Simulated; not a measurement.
# NaCl: a response run at many settings, part 2 of 2

The task, for NaCl: test how the response depends on the settings, sound and unsound.

DFT PBE, scalar-relativistic, plane waves, PAW. Earlier steps stand in the parts before. The cell was made up by rule, so the compound may not exist in this form.

## Step 6: Changed: cutoff 800 eV

input.yaml reads:

```yaml
crystal:
  lattice:
    - [3.4477, 0.0, 0.0]
    - [0.0, 3.4477, 0.0]
    - [0.0, 0.0, 3.4477]
  atoms:
    - { symbol: Na, position: [0.0, 0.0, 0.0] }
    - { symbol: Cl, position: [0.5, 0.5, 0.5] }
basis:
  ecutwfc: 800
kpoints:
  mp_grid: { grid: [8, 8, 8] }
hamiltonian:
  xc: pbe
scf:
  occupations: { method: fixed }
output:
  forces: true
  stress: true
  eigenvalues: true
elastic:
  mode: relaxed_ion
  stencil: two_point
```

Command:

```sh
dft run input.yaml --threads 1 --pin off --max-ram 1228MiB --backend cpu --events-out ev --progress --plain --runs-dir out
```

Standard output, cut to the lines that bear on the results:

```text
Warning: RAYON_NUM_THREADS=1 ignored (pool sized by the plan → 1); use --threads N
[...]
Pseudopotentials: kind: paw
Pseudopotential: Na, paw, valence charge 9, recommended cutoff 420 eV (normal), Na.paw
Pseudopotential: Cl, paw, valence charge 7, recommended cutoff 420 eV (normal), Cl.paw
Functional definition: PBE
[...]
Crystal: 2 atoms, lattice volume = 40.982 Å³
Basis set: ecut = 800 eV, 2103 PW (Γ), exchange–correlation on 64×64×64 points (8 copies of the dense FFT grid, shifted against one another)
Bands: 12, of which v1, the nominal top of the filled ones, is band 8 counted from 1 (7 counted from 0)
Symmetry: 48 space group operations
Space group: Pm-3m (ITA 221), of the structure as read, at distance tolerance 3.4e-5 Å
k-points: 35 of 512
[...]
SCF iter   1: F=—  HF=-2569.236569 eV  |F-HF|=—  |Δ(HF+E_count)|=         —  Δρ=8.24e-4  dr2=3.83e-4  ethr=1.77e-3  ⟨swp⟩=5.0  Hψ=2146  notcnv=0  defer=55
[...]
  moduli (Voigt/Reuss/Hill, GPa): K = 32.43/32.43/32.43   G = 16.05/-1.51/7.27   E = 20.30   ν = 0.396
  mechanically stable: NO (min eigenvalue of sym C = -0.89 GPa)
  strain η (Voigt 11):  stress-route row diagonal C_11 = 87.71 GPa, energy-path curvature d²(F+E_count+ΔE)/dδ²/Ω₀ = 87.72 GPa
         δ    σ_11 (GPa)             F (eV)   n_scf  n_hpsi   n_pw
    -2.000e-3      -1.6617       -2569.2358781       7   15766   2176   relax 0 steps, max|allowed force component| 1.38e-30 eV/Å
     2.000e-3      -1.3109       -2569.2373981       5   13684   2176   relax 0 steps, max|allowed force component| 9.86e-31 eV/Å
  strain η (Voigt 23):  stress-route row diagonal C_44 = -0.89 GPa, energy-path curvature d²(F+E_count+ΔE)/dδ²/Ω₀ = -0.15 GPa
         δ    σ_23 (GPa)             F (eV)   n_scf  n_hpsi   n_pw
    -2.000e-3       0.0018       -2569.2366830       7   24437   2176   relax 0 steps, max|allowed force component| 7.89e-31 eV/Å
     2.000e-3      -0.0018       -2569.2366830       5   19133   2176   relax 0 steps, max|allowed force component| 3.45e-31 eV/Å
```

It took 38 s on 1 thread of an Arm CPU, shared host; peak memory 0.42 GiB.

## Step 7: Changed: XC grid level 3

input.yaml, as its differences from that of step 6:

```diff
@@ -9,3 +9,4 @@
 basis:
-  ecutwfc: 800
+  ecutwfc: 420
+  xc_grid: 3
 kpoints:
```

Command:

```sh
dft run input.yaml --threads 1 --pin off --max-ram 1228MiB --backend cpu --events-out ev --progress --plain --runs-dir out
```

Standard output, cut to the lines that bear on the results:

```text
[...]
SCF converged after 12 iterations
Free energy (F): -2569.235828 eV
[...]
E sigma→0 (E₀):  -2569.235828 eV
Fermi energy:    2.771732 eV
[...]
--- Forces (eV/Å), atoms counted from 1 ---
  atom   1  Na    -0.00000000     0.00000000     0.00000000
  atom   2  Cl     0.00000000    -0.00000000     0.00000000
[...]
--- Stress (GPa, compression-positive) ---
        1.480523       0.000000       0.000000
        0.000000       1.480523       0.000000
        0.000000       0.000000       1.480523
  P = ⅓ Tr σ = 1.4805 GPa (14.805 kbar)
--- Band table (eV; the first three rows and the last of 35) ---
  k-point 0: bands = ["-47.3619", "-19.2586", "-19.2586", "-19.2586", "-10.7717", "2.2414", "2.2414", "2.2414", "6.9130", "11.2403", "11.2403", "18.4547"]
[...]
--- Elastic constants: 2 strain directions × 2 members + reference (group order 48) ---
[...]
  moduli (Voigt/Reuss/Hill, GPa): K = 32.44/32.44/32.44   G = 16.05/-1.51/7.27   E = 20.30   ν = 0.396
  mechanically stable: NO (min eigenvalue of sym C = -0.89 GPa)
  strain η (Voigt 11):  stress-route row diagonal C_11 = 87.74 GPa, energy-path curvature d²(F+E_count+ΔE)/dδ²/Ω₀ = 87.81 GPa
         δ    σ_11 (GPa)             F (eV)   n_scf  n_hpsi   n_pw
    -2.000e-3      -1.6571       -2569.2350253       7   15667    840   relax 0 steps, max|allowed force component| 9.86e-31 eV/Å
     2.000e-3      -1.3061       -2569.2365407      11   21426    840   relax 0 steps, max|allowed force component| 3.16e-30 eV/Å
  strain η (Voigt 23):  stress-route row diagonal C_44 = -0.89 GPa, energy-path curvature d²(F+E_count+ΔE)/dδ²/Ω₀ = -0.15 GPa
         δ    σ_23 (GPa)             F (eV)   n_scf  n_hpsi   n_pw
    -2.000e-3       0.0018       -2569.2358280       6   19718    840   relax 0 steps, max|allowed force component| 7.89e-31 eV/Å
     2.000e-3      -0.0018       -2569.2358280       3   16101    840   relax 0 steps, max|allowed force component| 3.94e-31 eV/Å
```

Run time: 16 s. Hardware: 1 thread of an Arm CPU, shared host; peak memory 0.34 GiB.

## Step 8: Trial: cutoff 150 eV

input.yaml, as its differences from that of step 7:

```diff
@@ -9,4 +9,3 @@
 basis:
-  ecutwfc: 420
-  xc_grid: 3
+  ecutwfc: 150
 kpoints:
@@ -17,2 +16,3 @@
   occupations: { method: fixed }
+  max_iter: 80
 output:
```

Command:

```sh
dft run input.yaml --threads 1 --pin off --max-ram 1228MiB --backend cpu --events-out ev --progress --plain --runs-dir out
```

Standard output, cut to the lines that bear on the results:

```text
[...]
SCF converged after 13 iterations
Free energy (F): -2549.297058 eV
[...]
E sigma→0 (E₀):  -2549.297058 eV
Fermi energy:    2.880989 eV
[...]
--- Forces (eV/Å), atoms counted from 1 ---
  atom   1  Na    -0.00000000    -0.00000000     0.00000000
  atom   2  Cl     0.00000000    -0.00000000     0.00000000
[...]
--- Stress (GPa, compression-positive) ---
       -2.797567      -0.000000       0.000000
        0.000000      -2.797567       0.000000
        0.000000       0.000000      -2.797567
  P = ⅓ Tr σ = -2.7976 GPa (-27.976 kbar)
--- Band table (eV; the first three rows and the last of 35) ---
  k-point 0: bands = ["-52.9379", "-22.5946", "-22.5946", "-22.5946", "-10.9532", "2.4208", "2.4208", "2.4208", "6.6250", "11.3976", "11.3976", "19.0116"]
[...]
--- Elastic constants: 2 strain directions × 2 members + reference (group order 48) ---
[...]
  moduli (Voigt/Reuss/Hill, GPa): K = -48.96/-48.96/-48.96   G = -16.58/-417.76/-217.17   E = -262.86   ν = -0.395
  mechanically stable: NO (min eigenvalue of sym C = -146.88 GPa)
  strain η (Voigt 11):  stress-route row diagonal C_11 = 74.57 GPa, energy-path curvature d²(F+E_count+ΔE)/dδ²/Ω₀ = 1980.78 GPa
         δ    σ_11 (GPa)             F (eV)   n_scf  n_hpsi   n_pw
    -2.000e-3       2.4763       -2549.2899436       9   17790    180   relax 0 steps, max|allowed force component| 2.07e-30 eV/Å
     2.000e-3       2.7746       -2549.2124135       8   16708    180   relax 0 steps, max|allowed force component| 3.94e-31 eV/Å
  strain η (Voigt 23):  stress-route row diagonal C_44 = -89.40 GPa, energy-path curvature d²(F+E_count+ΔE)/dδ²/Ω₀ = 445.15 GPa
         δ    σ_23 (GPa)             F (eV)   n_scf  n_hpsi   n_pw
    -2.000e-3       0.1788       -2549.2678417       8   22621    180   relax 0 steps, max|allowed force component| 6.90e-31 eV/Å
     2.000e-3      -0.1788       -2549.2678417       7   21481    180   relax 0 steps, max|allowed force component| 3.45e-31 eV/Å
```

Wall time 6.6 s (1 thread of an Arm CPU, shared host); peak memory 0.26 GiB.

## Step 9: Trial: strain amplitude 0.0002

input.yaml, as its differences from that of step 8:

```diff
@@ -9,3 +9,3 @@
 basis:
-  ecutwfc: 150
+  ecutwfc: 420
 kpoints:
@@ -16,3 +16,2 @@
   occupations: { method: fixed }
-  max_iter: 80
 output:
@@ -24 +23,2 @@
   stencil: two_point
+  amplitude: 0.0002
```

Command:

```sh
dft run input.yaml --threads 1 --pin off --max-ram 1228MiB --backend cpu --events-out ev --progress --plain --runs-dir out
```

Standard output, cut to the lines that bear on the results:

```text
Warning: elastic: elastic.amplitude = 2e-4 is under 1e-3, the smallest value that the input manual advises. Under elastic.basis: reselect (the default) a strained cell's stress can jump where the strain carries plane waves across the cutoff. Elastic constants are stress differences [...]
Warning: RAYON_NUM_THREADS=1 ignored (pool sized by the plan → 1); use --threads N
[...]
[... 4 set-up lines as earlier in the session ...]
[...]
Crystal: 2 atoms, lattice volume = 40.982 Å³
Basis set: ecut = 420 eV, 799 PW (Γ), exchange–correlation on 48×48×48 points (8 copies of the dense FFT grid, shifted against one another)
Bands: 12, of which v1, the nominal top of the filled ones, is band 8 counted from 1 (7 counted from 0)
[... 2 set-up lines as earlier in the session ...]
k-points: 35 of 512
[...]
  moduli (Voigt/Reuss/Hill, GPa): K = 32.42/32.42/32.42   G = 16.05/-1.52/7.27   E = 20.28   ν = 0.396
  mechanically stable: NO (min eigenvalue of sym C = -0.90 GPa)
  strain η (Voigt 11):  stress-route row diagonal C_11 = 87.73 GPa, energy-path curvature d²(F+E_count+ΔE)/dδ²/Ω₀ = 87.73 GPa
         δ    σ_11 (GPa)             F (eV)   n_scf  n_hpsi   n_pw
    -2.000e-4      -1.4979       -2569.2357502       6   14059    840   relax 0 steps, max|allowed force component| 5.92e-31 eV/Å
     2.000e-4      -1.4629       -2569.2359016       9   17326    840   relax 0 steps, max|allowed force component| 1.33e-30 eV/Å
  strain η (Voigt 23):  stress-route row diagonal C_44 = -0.90 GPa, energy-path curvature d²(F+E_count+ΔE)/dδ²/Ω₀ = -0.17 GPa
         δ    σ_23 (GPa)             F (eV)   n_scf  n_hpsi   n_pw
    -2.000e-4       0.0002       -2569.2358263       6   20092    840   relax 0 steps, max|allowed force component| 1.38e-30 eV/Å
     2.000e-4      -0.0002       -2569.2358263       9   24340    840   relax 0 steps, max|allowed force component| 1.38e-30 eV/Å
```

Wall time 16 s (1 thread of an Arm CPU, shared host); peak memory 0.33 GiB.

## Step 10: The same with SCF threshold 1e-12 eV

input.yaml, as its differences from that of step 9:

```diff
@@ -16,2 +16,3 @@
   occupations: { method: fixed }
+  convergence: { dr2_threshold: 1.0e-12 }
 output:
@@ -23,2 +24 @@
   stencil: two_point
-  amplitude: 0.0002
```

Command:

```sh
dft run input.yaml --threads 1 --pin off --max-ram 1228MiB --backend cpu --events-out ev --progress --plain --runs-dir out
```

Standard output, cut to the lines that bear on the results:

```text
Warning: RAYON_NUM_THREADS=1 ignored (pool sized by the plan → 1); use --threads N
[...]
[... 4 set-up lines as earlier in the session ...]
[...]
Crystal: 2 atoms, lattice volume = 40.982 Å³
Basis set: ecut = 420 eV, 799 PW (Γ), exchange–correlation on 48×48×48 points (8 copies of the dense FFT grid, shifted against one another)
Bands: 12, of which v1, the nominal top of the filled ones, is band 8 counted from 1 (7 counted from 0)
[... 2 set-up lines as earlier in the session ...]
k-points: 35 of 512
[...]
SCF iter   1: F=—  HF=-2569.235769 eV  |F-HF|=—  |Δ(HF+E_count)|=         —  Δρ=8.67e-4  dr2=4.42e-4  ethr=1.77e-3  ⟨swp⟩=4.9  Hψ=2127  notcnv=0  defer=54
[...]
  moduli (Voigt/Reuss/Hill, GPa): K = 32.43/32.43/32.43   G = 16.05/-1.51/7.27   E = 20.30   ν = 0.396
  mechanically stable: NO (min eigenvalue of sym C = -0.89 GPa)
  strain η (Voigt 11):  stress-route row diagonal C_11 = 87.74 GPa, energy-path curvature d²(F+E_count+ΔE)/dδ²/Ω₀ = 87.81 GPa
         δ    σ_11 (GPa)             F (eV)   n_scf  n_hpsi   n_pw
    -2.000e-3      -1.6569       -2569.2350240       6   15189    840   relax 0 steps, max|allowed force component| 7.89e-31 eV/Å
     2.000e-3      -1.3060       -2569.2365392       6   14173    840   relax 0 steps, max|allowed force component| 4.73e-30 eV/Å
  strain η (Voigt 23):  stress-route row diagonal C_44 = -0.89 GPa, energy-path curvature d²(F+E_count+ΔE)/dδ²/Ω₀ = -0.15 GPa
         δ    σ_23 (GPa)             F (eV)   n_scf  n_hpsi   n_pw
    -2.000e-3       0.0018       -2569.2358266       6   20131    840   relax 0 steps, max|allowed force component| 7.89e-31 eV/Å
     2.000e-3      -0.0018       -2569.2358266       6   19538    840   relax 0 steps, max|allowed force component| 3.94e-31 eV/Å
```

Wall time 15 s (1 thread of an Arm CPU, shared host); peak memory 0.33 GiB.

## Step 11: Cost and shift, setting by setting

The elastic coefficients (GPa), the largest shift from the reference and the CPU time:

| setting | C11 | C12 | C44 | largest shift (GPa) | CPU time |
| --- | --- | --- | --- | --- | --- |
| reference settings | 87.7 | 4.8 | -0.9 | 0 | 17 s |
| k mesh 5×5×5 | 88.0 | 4.8 | -0.9 | 0.2 | 5.7 s |
| occupations gaussian, width 1.5 eV | 86.7 | 5.0 | -0.8 | 1.0 | 19 s |
| occupations methfessel-paxton, width 0.2 eV | 87.7 | 4.8 | -0.9 | 0.0 | 17 s |
| cutoff 800 eV | 87.7 | 4.8 | -0.9 | 0.0 | 38 s |
| XC grid level 3 | 87.7 | 4.8 | -0.9 | 0.0 | 16 s |
| cutoff 150 eV | 74.6 | -110.7 | -89.4 | 115.5 | 6.5 s |
| strain amplitude 0.0002 | 87.7 | 4.8 | -0.9 | 0.0 | 16 s |
| SCF threshold 1e-12 eV | 87.7 | 4.8 | -0.9 | 0.0 | 15 s |

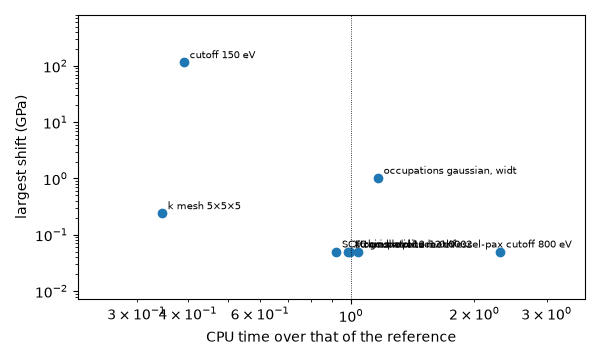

Shift from the reference against cost; shifts under 0.05 GPa are drawn at 0.05.

## Step 12: Outcome

This closing draws on all 2 parts.

| quantity | value |
| --- | --- |
| C11, C12, C44 (relaxed-ion) | 88, 5, -1 GPa |
| settings tried | 8 |
| without a result | 0 |
| largest shift | 115.5 GPa (cutoff 150 eV) |

What this shows: The relaxed-ion tensor has an eigenvalue of -0.9 GPa, so some strain lowers the energy: the cell is mechanically unstable. Largest effect: cutoff 150 eV (115.5 GPa). The run with k mesh 5×5×5 stays within 1 % of the largest value at 35 % of the CPU time (shared host, so times are rough). Finer settings test the reference itself: cutoff 800 eV shifts it by 0.0 GPa. In some runs cutoff or mesh lie under the advised values, so their numbers carry a basis error.
